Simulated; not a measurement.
# What CsPbCl3 (model cell, started as cubic perovskite with Pb in the octahedra) distorts into, part 2 of 2

Aim: this structure of CsPbCl3 (model cell, started as cubic perovskite with Pb in the octahedra) is to be tested for unstable modes, and one is followed downhill.

DFT PBEsol, scalar-relativistic, plane waves, PAW.

So far. Step 4 (The mode frozen in, largest atomic shift 0.08 Å): The run ends at a pressure of -0.02 GPa, with forces up to 5.6e-4 eV/Å. Step 5 (Energy along the mode, all amplitudes (two of the runs …): The lowest of the steps tried is at 0.08 Å, 0.023 meV/atom below the parent; the bottom of the well need not coincide with a step.

### 6. Relaxing from the distorted cell

Starting from the lowest point found, all atoms and the cell are let go, so that strain and other modes of the same symmetry can join in.

The input, input.yaml:

```yaml
crystal:
  lattice:
    - [5.6255042697, 0.0, 0.0]
    - [0.0, 5.6255042697, 0.0]
    - [0.0, 0.0, 5.6255042697]
  atoms:
    - { symbol: Cs, position: [0.0, 0.0, 0.0] }
    - { symbol: Pb, position: [0.5, 0.5, 0.5] }
    - { symbol: Cl, position: [0.5100557283, 0.5100557283, 0.0] }
    - { symbol: Cl, position: [0.4899442717, 0.0, 0.4899442717] }
    - { symbol: Cl, position: [0.0, 0.4899442717, 0.5100557283] }
kpoints:
  mp_grid: { grid: [4, 4, 4] }
hamiltonian:
  xc: pbesol
scf:
  occupations: { method: fixed }
output:
  forces: true
  stress: true
  eigenvalues: true
relax:
  adjacent_minimum: "off"
  f_tol: 0.002
  max_steps: 120
  cell: { stress_tol: 0.03 }
```

Run with:

```bash
$ dft run input.yaml --threads 8 --pin off --max-ram 14336MiB --backend cpu --events-out ev --progress --plain --runs-dir out
```

Numbers of over 12 decimals in the logs are rounded to 6 here.

Output:

```text
[...]
Crystal: 5 atoms, lattice volume = 178.026 Å³
Basis set: ecut = 420 eV, 3431 PW (Γ), exchange–correlation on 80×80×80 points (8 copies of the dense FFT grid, shifted against one another)
Bands: 27, of which v1, the nominal top of the filled ones, is band 22 counted from 1 (21 counted from 0)
Symmetry: 6 space group operations
[...]
k-points: 13 of 64 (time reversal used)
[...]
SCF iter   1: F=—  HF=-20530.609072 eV  |F-HF|=—  |Δ(HF+E_count)|=         —  Δρ=2.92e-3  dr2=2.40e-2  ethr=1.77e-3  ⟨swp⟩=5.1  Hψ=1480  notcnv=0  defer=31
[...]
SCF iter   6: F=-20530.601512 eV  HF=-20530.601512 eV  |F-HF|=9.65e-9  |Δ(HF+E_count)|=   9.63e-7  Δρ=1.77e-6  dr2=8.97e-9  ethr=2.27e-10  ⟨swp⟩=12.6  Hψ=2153  notcnv=0
SCF 1 converged in 6 iterations: F = -20530.601512 eV  dr2 = 8.97e-9
[...]
relax step   1: F+E_penalty+E_count = -20530.60151232 eV  Δ(F+E_penalty+E_count) = +0.000e0 eV  max|allowed force component| = 3.995e-4 eV/Å  Δτ_max = 0.0000 Å  P = -0.018 GPa  Ω = 178.026 Å³  (6 SCF iters, dr2 threshold 1.00e-7 eV, accepted)
[...]
iter 1 solved again at ethr=1.35e-7 eV; its pass at ethr=3.10e-3 eV (dr2=5.94e-5 eV) is discarded
SCF iter   1: F=—  HF=-20530.601520 eV  |F-HF|=—  |Δ(HF+E_count)|=         —  Δρ=1.71e-6  dr2=8.07e-9  ethr=1.35e-7  ⟨swp⟩=3.1  Hψ=2483  notcnv=0  defer=38
eigensolver tolerance schedule: the retry pair's looser diagonalisation over-reported the residual by 7353.46 of it (diagonalisation noise at 0.47 of the residual, at the tolerance the schedule requests for it); recorded, not acted on — ethr = c·dr2/N_el stays at c = 1.0e-1
[...]
SCF iter   2: F=—  HF=-20530.601512 eV  |F-HF|=—  |Δ(HF+E_count)|=   7.88e-6  Δρ=1.17e-6  dr2=4.37e-9  ethr=1.83e-11  ⟨swp⟩=3.5  Hψ=849  notcnv=0  defer=33
[...]
SCF iter   5: F=-20530.601512 eV  HF=-20530.601512 eV  |F-HF|=1.46e-11  |Δ(HF+E_count)|=  2.55e-11  Δρ=8.08e-8  dr2=8.17e-12  ethr=1.00e-12  ⟨swp⟩=14.2  Hψ=2416  notcnv=0
SCF 2 converged in 5 iterations: F = -20530.601512 eV  dr2 = 8.17e-12
relax step   2: F+E_penalty+E_count = -20530.60151233 eV  Δ(F+E_penalty+E_count) = -2.634e-9 eV  max|allowed force component| = 3.973e-4 eV/Å  Δτ_max = 0.0000 Å  P = -0.018 GPa  Ω = 178.026 Å³  stress off target by 2.30e-2 GPa  SCF on the basis re-selected at this cell (its energy is not comparable with the rows above)  (5 SCF iters)
basis re-selected at this cell: Δ(F+E_penalty+E_count) = -2.634e-9 eV, ΔP = -0.000 GPa vs the last step (what re-selecting the basis moved, of the pressure what is left beyond the Pulay correction that the steps carried, after the strain that the cell walked since its last selection, with what the two solves' SCF thresholds leave and, on support functions, any second-order correction that the steps lacked; it is no m [...]
SCF converged after 5 iterations
Free energy (F): -20530.601512 eV
[...]
Internal energy: -20530.601512 eV  (E = F + TS)
E sigma→0 (E₀):  -20530.601512 eV
Fermi energy:    3.841101 eV
[...]
--- Forces (eV/Å), atoms counted from 1 ---
  atom   1  Cs     0.00000000    -0.00000000     0.00000000
  atom   2  Pb    -0.00000000     0.00000000    -0.00000000
  atom   3  Cl     0.00039725     0.00039725     0.00000000
  atom   4  Cl    -0.00039725    -0.00000000    -0.00039725
  atom   5  Cl    -0.00000000    -0.00039725     0.00039725
  max |Σ_I F_I| component: 2.76e-17 eV/Å
--- Stress (GPa, compression-positive) ---
       -0.017565      -0.005464      -0.005464
       -0.005464      -0.017565       0.005464
       -0.005464       0.005464      -0.017565
  P = ⅓ Tr σ = -0.0176 GPa (-0.176 kbar)
--- Band table (eV; the first three rows and the last of 13) ---
  k-point 0: bands = [... 18 lower, 1.3086, 1.4065, 1.4065, 1.4175, 7.1245, 8.1372, 8.1372, 9.0177, ... 1 higher]
  k-point 1: bands = [... 18 lower, 1.2837, 1.3550, 1.3622, 1.5009, 7.6220, 8.4028, 8.5428, 8.6360, ... 1 higher]
  k-point 2: bands = [... 18 lower, 1.2484, 1.3044, 1.3074, 2.2042, 6.7861, 8.5004, 9.0467, 9.0506, ... 1 higher]
  k-point 12: bands = [... 18 lower, 1.7227, 1.7350, 1.7350, 3.8411, 5.7023, 5.7114, 5.7114, 8.9027, ... 1 higher]
--- Relaxed structure (1 steps of the walk, 1 accepted, 1 SCFs on fresh bases) ---
  F+E_penalty+E_count = -20530.60151233 eV   max|allowed force component| = 3.973e-4 eV/Å   (the final SCF, on the basis selected at the relaxed cell)
  cell:  # Å, volume = 178.0264 Å³
    - [5.6255042697, 0.0, 0.0]
    - [0.0, 5.6255042697, 0.0]
    - [0.0, 0.0, 5.6255042697]
  atoms:
    - { symbol: Cs, position: [0.0, 0.0, 0.0] }
    - { symbol: Pb, position: [0.5, 0.5, 0.5] }
    - { symbol: Cl, position: [0.5100557283, 0.5100557283, 0.0] }
    - { symbol: Cl, position: [0.489944, 0.0, 0.489944] }
    - { symbol: Cl, position: [0.0, 0.489944, 0.5100557283] }
```

Wall time 3 s (8 threads of AMD EPYC 7R43, shared host); peak memory 0.63 GiB.

Little changed from the start: no atom moved by 0.005 Å and no cell edge by 0.1 %.

This step gave:

```
pressure : -0.01756 GPa
```

The distorted start has space group R32; the relaxation ends in R32.

### 7. Modes of the new phase

A relaxed structure may still be a saddle point, so its zone-centre modes are computed. The response to a homogeneous field gives the Born charges and the dielectric tensor, and its change with displacement the Raman tensors.

Changes to input.yaml since step 6:

```diff
@@ -18,9 +18,7 @@
 output:
-  forces: true
-  stress: true
   eigenvalues: true
-relax:
-  adjacent_minimum: "off"
-  f_tol: 0.002
-  max_steps: 120
-  cell: { stress_tol: 0.03 }
+phonons:
+  method: dfpt
+  dielectric: true
+  rigid_motions: translations
+  raman: true
```

Output:

```text
[...]
Crystal: 5 atoms, lattice volume = 178.026 Å³
Basis set: ecut = 420 eV, 3431 PW (Γ), exchange–correlation on 80×80×80 points (8 copies of the dense FFT grid, shifted against one another)
Bands: 27, of which v1, the nominal top of the filled ones, is band 22 counted from 1 (21 counted from 0)
Symmetry: 6 space group operations
k-points: 36 of 64 (irreducible under 1 space group operation, time reversal used)
[...]
SCF iter   1: F=—  HF=-20530.609173 eV  |F-HF|=—  |Δ(HF+E_count)|=         —  Δρ=2.92e-3  dr2=2.39e-2  ethr=1.77e-3  ⟨swp⟩=5.0  Hψ=4083  notcnv=0  defer=90
[...]
SCF iter   8: F=-20530.601512 eV  HF=-20530.601512 eV  |F-HF|=3.64e-11  |Δ(HF+E_count)|=  4.73e-10  Δρ=8.21e-8  dr2=1.67e-11  ethr=1.00e-12  ⟨swp⟩=15.4  Hψ=7279  notcnv=0
SCF 1 converged in 8 iterations: F = -20530.601512 eV  dr2 = 1.67e-11
[...]
Bands: 23, of which v1, the nominal top of the filled ones, is band 22 counted from 1 (21 counted from 0)
k-points: 110
[...]
Eigensolver: Dense (110 Hₖ)
SCF iter   1: F=—  HF=-20530.613483 eV  |F-HF|=—  |Δ(HF+E_count)|=         —  Δρ=3.85e-4  dr2=2.53e-4  ethr=1.00e-1
[...]
SCF iter   7: F=-20530.613418 eV  HF=-20530.613418 eV  |F-HF|=4.37e-11  |Δ(HF+E_count)|=   1.26e-9  Δρ=8.96e-8  dr2=1.45e-11  ethr=2.62e-12
SCF 1 converged in 7 iterations: F = -20530.613418 eV  dr2 = 1.45e-11
[...]
WARN: field response: the Raman tensors and χ⁽²⁾ stand inside a basis, whose 10×10×10 points do not settle the susceptibility there: take them as unconverged, whatever they are read to err by, and compare with a denser kpoints.mp_grid
[...]
SCF converged after 8 iterations
Free energy (F): -20530.601512 eV
[...]
Internal energy: -20530.601512 eV  (E = F + TS)
E sigma→0 (E₀):  -20530.601512 eV
Fermi energy:    3.841101 eV
[...]
--- Band table (eV; the first three rows and the last of 36) ---
  k-point 0: bands = [... 18 lower, 1.3086, 1.4065, 1.4065, 1.4175, 7.1245, 8.1372, 8.1372, 9.0177, ... 1 higher]
  k-point 1: bands = [... 18 lower, 1.2837, 1.3550, 1.3622, 1.5009, 7.6220, 8.4028, 8.5428, 8.6360, ... 1 higher]
  k-point 2: bands = [... 18 lower, 1.2484, 1.3044, 1.3074, 2.2042, 6.7861, 8.5004, 9.0467, 9.0506, ... 1 higher]
  k-point 35: bands = [... 18 lower, 1.7227, 1.7350, 1.7350, 3.8411, 5.7023, 5.7114, 5.7114, 8.9027, ... 1 higher]
[...]
k mesh reduced under 1 symmetry operation, with k and −k counted as one. Each operation leaves every solved perturbation unchanged. A smaller set is not considered because the run solves the response to a homogeneous field
  ASR residual: 1.399e-4 → 0.000e0 eV/Å²; symmetrization residual: 2.288e-5 eV/Å²
  ASR residual per site (eV/Å²): 1.27e-5 1.40e-4 5.98e-5 5.98e-5 5.98e-5
[...]
ε∞ (high-frequency dielectric tensor):
        4.025513    -0.002013    -0.002013
       -0.002013     4.025513     0.002013
       -0.002013     0.002013     4.025513
[...]
Born effective charges Z* (e; rows j = field, columns β = displacement):
    site 0:
         1.32150    0.00076    0.00076
         0.00076    1.32150   -0.00076
         0.00076   -0.00076    1.32150
    site 1:
         3.94492   -0.00143   -0.00143
        -0.00143    3.94492    0.00143
        -0.00143    0.00143    3.94492
    site 2:
        -0.72612   -0.00107    0.00348
        -0.00107   -0.72612   -0.00348
        -0.00174    0.00174   -3.81417
    site 3:
        -0.72612    0.00348   -0.00107
        -0.00174   -3.81417    0.00174
        -0.00107   -0.00348   -0.72612
    site 4:
        -3.81417   -0.00174   -0.00174
         0.00348   -0.72612    0.00107
         0.00348    0.00107   -0.72612
  Z* charge neutrality: 2.245e-4 e pre-enforcement
  solved inside a basis spanned on kpoints, on 10×10×10 k-points transformed towards the longest dipole, which do not settle them: ε∞ is read to err by 3.6e-2, Z* by 1.3e-1 e (field_mesh: kpoints solves on kpoints); Z* is corrected for what the basis lacks
  Raman tensors (in the event stream and the table raman_tensors.tsv): an entry may err by 1.4e-1 Å², one of the second-order susceptibility by 3.9e-2 pm/V (basis, points and sum rule); their sum over the sites missed zero by 1.737e-5 Å² ahead of its enforcement
  optical modes at Γ without the LO–TO term, one row a degenerate level:
      ω (cm⁻¹)  modes    IR ((D/Å)²/amu)  static Raman (Å⁴/amu)  depolarisation
        -26.24      1             0.8730                 0.0000               —
        -23.73      2             1.7570                 1.8269           0.750
         -5.25      2             0.0042                 1.1179           0.750
          9.97      1             0.0000                 4.4958           0.028
         45.46      1             0.1887                 0.0000               —
         46.61      2             0.4843                 3.8123           0.750
        128.34      1            11.1594                 0.0000               —
        129.36      2            22.1035                 0.5978           0.750
  optical modes at Γ + LO–TO along q̂ = [1.0000, 0.0000, 0.0000]:
      ω (cm⁻¹)  modes    IR ((D/Å)²/amu)  static Raman (Å⁴/amu)  depolarisation
        -25.51      1             0.8709                 0.2557           0.750
        -23.73      1             0.8785                 0.9135           0.750
         -5.54      1             0.0010                 0.4512           0.750
         -5.25      1             0.0021                 0.5590           0.750
          9.97      1             0.0000                 4.4958           0.028
         13.56      1             0.0769                 0.4960           0.750
         45.72      1             0.1926                 0.2833           0.750
         46.61      1             0.2421                 1.9062           0.750
         49.21      1             0.0503                 2.0338           0.750
        128.68      1            11.1230                 0.1009           0.750
        129.36      1            11.0518                 0.2989           0.750
        227.76      1            12.0809                 0.2302           0.750
  optical modes at Γ + LO–TO along q̂ = [0.0000, 1.0000, 0.0000]:
      ω (cm⁻¹)  modes    IR ((D/Å)²/amu)  static Raman (Å⁴/amu)  depolarisation
        -25.51      1             0.8709                 0.2557           0.750
        -23.73      1             0.8785                 0.9135           0.750
         -5.54      1             0.0010                 0.4512           0.750
         -5.25      1             0.0021                 0.5590           0.750
          9.97      1             0.0000                 4.4958           0.028
         13.56      1             0.0769                 0.4960           0.750
         45.72      1             0.1926                 0.2833           0.750
         46.61      1             0.2421                 1.9062           0.750
         49.21      1             0.0503                 2.0338           0.750
        128.68      1            11.1230                 0.1009           0.750
        129.36      1            11.0518                 0.2989           0.750
        227.76      1            12.0809                 0.2302           0.750
  optical modes at Γ + LO–TO along q̂ = [0.0000, 0.0000, 1.0000]:
      ω (cm⁻¹)  modes    IR ((D/Å)²/amu)  static Raman (Å⁴/amu)  depolarisation
        -25.51      1             0.8709                 0.2557           0.750
        -23.73      1             0.8785                 0.9135           0.750
         -5.54      1             0.0010                 0.4512           0.750
         -5.25      1             0.0021                 0.5590           0.750
          9.97      1             0.0000                 4.4958           0.028
         13.56      1             0.0769                 0.4960           0.750
         45.72      1             0.1926                 0.2833           0.750
         46.61      1             0.2421                 1.9062           0.750
         49.21      1             0.0503                 2.0338           0.750
        128.68      1            11.1230                 0.1009           0.750
        129.36      1            11.0518                 0.2989           0.750
        227.76      1            12.0809                 0.2302           0.750
```

It took 8.9 min on 8 threads; peak memory 4 GiB; 55 min of CPU time.

Numbers from this step:

| Quantity | Value |
| --- | --- |
| sum-rule residual before enforcement | 1.40e-4 eV/Å² |
| miss of the charge sum rule | 2.24e-4 e |
| estimated error of the dielectric tensor | 0.03604 |
| estimated error of the Born charges | 0.1304 e |
| point group | 32 |
| highest optical mode at the zone centre (no LO-TO term) | 129.4 cm⁻¹ |
| lowest optical zone-centre mode | -26.24 cm⁻¹ |
| mean high-frequency dielectric constant | 4.026 |
| largest Born charge (third of the trace) | 3.945 e |
| top of the zone-centre spectrum with the field | 227.8 cm⁻¹ |

Without the LO-TO term. Patterns of degenerate modes are one choice out of their space. The modes at Γ (shares of kinetic energy by element, %) (negative means imaginary):

| mode | frequency (cm⁻¹) | symmetry | Cs % | Pb % | Cl % |
| --- | --- | --- | --- | --- | --- |
| 1 | -26.2 | A2 | 52 | 3 | 46 |
| 2 | -23.7 | E | 54 | 3 | 43 |
| 3 | -23.7 | E | 54 | 3 | 43 |
| 4 | -5.2 | E | 0 | 0 | 100 |
| 5 | -5.2 | E | 0 | 0 | 100 |
| 6 | 0.0 | acoustic | 30 | 46 | 24 |
| 7 | 0.0 | acoustic | 30 | 46 | 24 |
| 8 | 0.0 | acoustic | 30 | 46 | 24 |
| 9 | 10.0 | A1 | 0 | 0 | 100 |
| 10 | 45.5 | A2 | 18 | 38 | 43 |
| 11 | 46.6 | E | 16 | 38 | 46 |
| 12 | 46.6 | E | 16 | 38 | 46 |
| 13 | 128.3 | A2 | 0 | 13 | 87 |
| 14 | 129.4 | E | 0 | 13 | 87 |
| 15 | 129.4 | E | 0 | 13 | 87 |

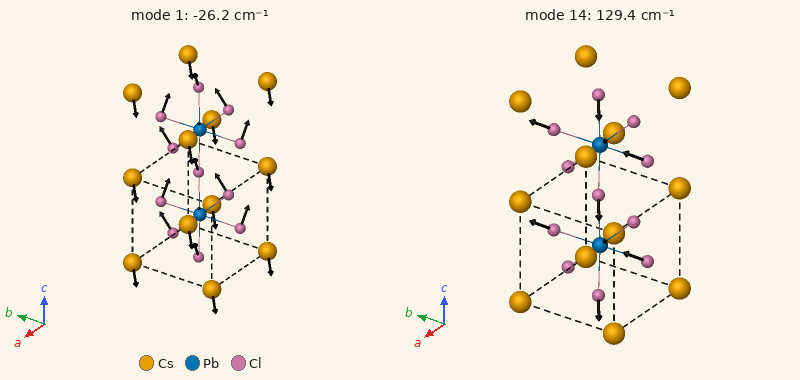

Displacement patterns of modes 1 and 14 at Γ; arrows are exaggerated. 1×1×2 cells are drawn. Some periodic images of atoms are drawn too.

High-frequency dielectric tensor, which the program warns is not settled by the k meshes in reach. Tensor:

|  | x | y | z |
| --- | --- | --- | --- |
| x | 4.026 | -0.002 | -0.002 |
| y | -0.002 | 4.026 | 0.002 |
| z | -0.002 | 0.002 | 4.026 |

Optical modes at the zone centre, without and with the macroscopic field of the longitudinal modes; each column is sorted by frequency, so a row need not hold one and the same mode. Modes with and without the field, by row:

| rank among optical modes | no field (cm⁻¹) | q along (1, 0, 0) (cm⁻¹) |
| --- | --- | --- |
| 1 | -26.2 | -25.5 |
| 2 | -23.7 | -23.7 |
| 3 | -23.7 | -5.5 |
| 4 | -5.2 | -5.2 |
| 5 | -5.2 | 10 |
| 6 | 10 | 13.6 |
| 7 | 45.5 | 45.7 |
| 8 | 46.6 | 46.6 |
| 9 | 46.6 | 49.2 |
| 10 | 128.3 | 128.7 |
| 11 | 129.4 | 129.4 |
| 12 | 129.4 | 227.8 |

Born charge (rows field, columns displacement) (e), principal values of the symmetric part by kind of site:

| atom | atoms with these values | low | middle | high | mean |
| --- | --- | --- | --- | --- | --- |
| Cs1 | 1 | 1.32 | 1.32 | 1.32 | 1.32 |
| Pb2 | 1 | 3.94 | 3.94 | 3.95 | 3.94 |
| Cl3 | 3 | -3.81 | -0.73 | -0.72 | -1.76 |

In full for Cs1:

```
1.32 0.00 0.00
0.00 1.32 0.00
0.00 0.00 1.32
```

Transverse modes; imaginary modes are left out. Lines of the infrared spectrum (strongest = 100):

| position (cm⁻¹) | relative intensity |
| --- | --- |
| 10 | 0.0 |
| 46 | 0.9 |
| 47 | 2.2 |
| 128 | 50 |
| 129 | 100 |

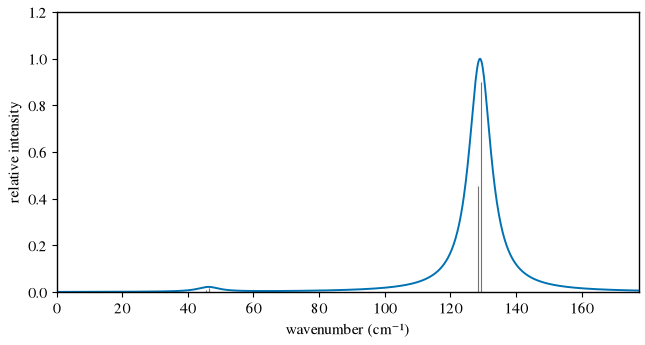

The infrared spectrum, broadened with Lorentzians of width 8 cm⁻¹; bars mark the lines.

Activity x (w_L - w)^4 (n + 1)/w, 532 nm, 300 K; imaginary modes are left out; the log calls the Raman tensors unconverged in the k mesh, so the heights are rough; the tensors are static ones, while 532 nm light lies above the computed direct gap, where resonance would change the heights; modes without the macroscopic field alone. Lines of the Raman spectrum (strongest = 100):

| position (cm⁻¹) | relative intensity |
| --- | --- |
| 10 | 100 |
| 46 | 0.0 |
| 47 | 4.2 |
| 128 | 0.0 |
| 129 | 0.1 |

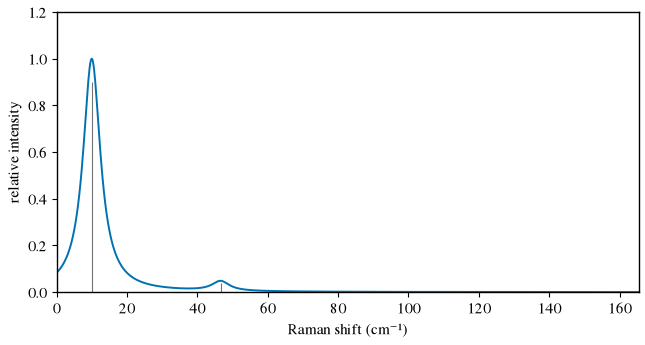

The Raman spectrum, broadened with Lorentzians of width 6 cm⁻¹; bars mark the lines.

Before it was imposed, the acoustic sum rule was missed by 1.4e-4 eV/Å² and the charge sum rule by 2.2e-4 e. Small misses are needed for a sound result but don't prove that mesh and cutoff are converged. The lowest optical mode is imaginary, 26.2i cm⁻¹, so the energy falls along it.

The log warns of the k mesh: “the force constants stand on the 4×4×4 k-mesh, whose period is 9.42 times the interband length at k = (-0.5000, -0.5000, -0.5000), direct gap 1.861 eV, under 14: take them and everything formed from them as unconverged”.

### 8. Summary of results

* unstable mode of the parent: q = (0, 0, 0), 11i cm⁻¹
* depth at the lowest point sampled: 0.023 meV/atom
* largest atomic shift at that point: 0.08 Å
* space group reached (within 0.01 Å): R32
* energy gained over the parent (first relaxation, on the mesh of the frozen mode): 0.0231 meV/atom
* volume per atom, phase reached: 35.6 Å³
* gap on the k-mesh, phase reached: 1.86 eV
* lowest optical zone-centre mode, phase reached: -26.2 cm⁻¹
* highest optical mode at the zone centre (no LO-TO term), phase reached: 129 cm⁻¹

What this shows: Along this mode the structure falls into R32, 0.0231 meV/atom below the parent. At the parent's cell the well is 0.023 meV/atom deep on the steps tried, with its lowest point at a shift of 0.08 Å. Relaxing atoms and cell changes the gain by +0.00 meV/atom against the lowest step (energies at zero smearing). The new phase still has an imaginary mode at the zone centre of its cell, so it is a saddle point on the way to a lower structure. How so shallow a well moves with the k mesh was not tested. Of the 5 patterns followed to their end from this parent, this one ends 1.53 meV/atom above the lowest, P4mm. Each path keeps the symmetry of its pattern, so a lower phase may lie along a pattern not tried. With the field response the log warns that the k mesh is coarse for the force constants too, so the frequencies may not be converged. The q mesh is too sparse to interpolate, so only the solved wavevectors are given. In at least one run the field response is not settled by the k meshes in reach, so its dielectric tensor, Born charges and longitudinal modes are rough. The program warns that the Raman tensors are not converged in the k mesh, so the intensities are rough. Spin-orbit coupling is left out, which can matter for the heavy elements here. The starting cell was built on a prototype and not taken from a measurement, so the phase need not exist.

[Logs are printed without paths, hosts, clocks, repeated set-up lines and the standing remarks that a program may print on its own settings, such as how far it seeks lower states.]

[Hosts, paths, dates, database ids (printed as entryN), source tags and the programs' standing remarks are cut or masked in the printed files.]
